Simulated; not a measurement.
## Single-point calculation, with input and output: C$_{2}$H$_{8}$Si (charge +1)

C$_{2}$H$_{8}$Si, charge +1, multiplicity 2, computed with SVWN5/6-31G*, UKS.

The geometry is that of the parent species in another charge or spin state. The geometry comes from this level: PBE0-D4/def2-TZVP.

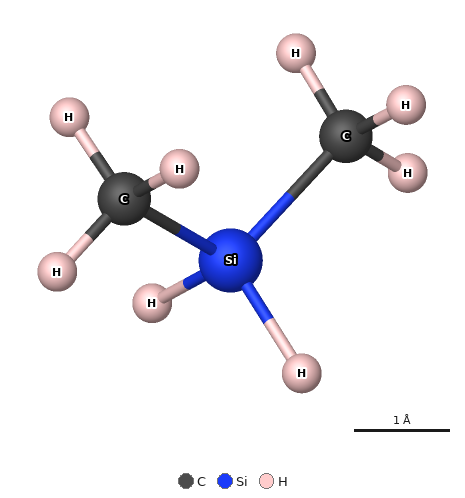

The structure (ball-and-stick view, seen at a tilt). Bond lengths as drawn: C–H 1.09 Å, C–Si 1.87 Å and H–Si 1.49 Å.

**Input file**
```yaml
crystal:
  periodic: [false, false, false]
  atoms:
    - {symbol: C, position_ang: [-1.050200, 0.967200, -0.661200]}
    - {symbol: Si, position_ang: [-0.309200, -0.653200, -0.087600]}
    - {symbol: C, position_ang: [1.346600, -0.392300, 0.745700]}
    - {symbol: H, position_ang: [-2.015800, 0.806900, -1.146100]}
    - {symbol: H, position_ang: [-0.391700, 1.464600, -1.377800]}
    - {symbol: H, position_ang: [-1.204900, 1.644900, 0.182100]}
    - {symbol: H, position_ang: [-0.139900, -1.564200, -1.256100]}
    - {symbol: H, position_ang: [-1.245100, -1.319300, 0.863300]}
    - {symbol: H, position_ang: [2.058200, 0.075200, 0.060400]}
    - {symbol: H, position_ang: [1.772600, -1.342000, 1.077400]}
    - {symbol: H, position_ang: [1.244800, 0.255200, 1.620300]}
basis:
  gaussian:
    orbitals: 6-31G_st_-spherical.json
    fitting:
      mean_field: def2-universal-jkfit
hamiltonian:
  xc: {name: SVWN5}
total_charge: 1
magnetization:
  spin_polarized: true
  initial_magnetization: 1
```

Hardware: 1 thread of Arm Neoverse V2, 24 GiB of memory available, shared host.

Run as:
```bash
dft run input.yaml --threads 1 --pin off --max-ram 3480MiB --events-out events.jsonl --progress --plain --runs-dir runs
```

**Log**
```
Functional definition: SVWN5
  name "SVWN5"
  exchange = slater_x
  correlation = vwn5_c
422 factors; integrals over basis functions are off by at most 7.4e-2 eV
mean field evaluation 1: about -9996.4260 eV, gradient 6.6e1 eV
mean field evaluation 2: about -9961.2231 eV, gradient 9.1e1 eV
mean field evaluation 4: about -10016.2947 eV, gradient 1.3e1 eV
mean field evaluation 8: about -10016.9225 eV, gradient 9.3e0 eV
mean field evaluation 16: about -10017.8843 eV, gradient 6.6e-5 eV
mean field evaluation 32: about -10017.8843 eV, gradient 2.9e-4 eV
mean field -10017.88432233 eV, -368.1504584799 hartree, gradient 1.4e-5 eV, S^2 0.751174; 4 other end points of the search recorded, 0 dependent functions left out
reference -10017.88434905 eV, -368.1504594618 hartree; 17, 16 occupied and 45, 46 virtual orbitals, 422 factors
Total energy: -10017.88434905 eV, -368.1504594618 hartree
```

**Summary**

```tsv
quantity	value
outcome	converged
total energy	−368.150459 hartree
basis functions	62
⟨S²⟩	0.751
SCF solution under orbital rotations	stable
wall time	3.6 s
peak memory	0.11 GiB
```
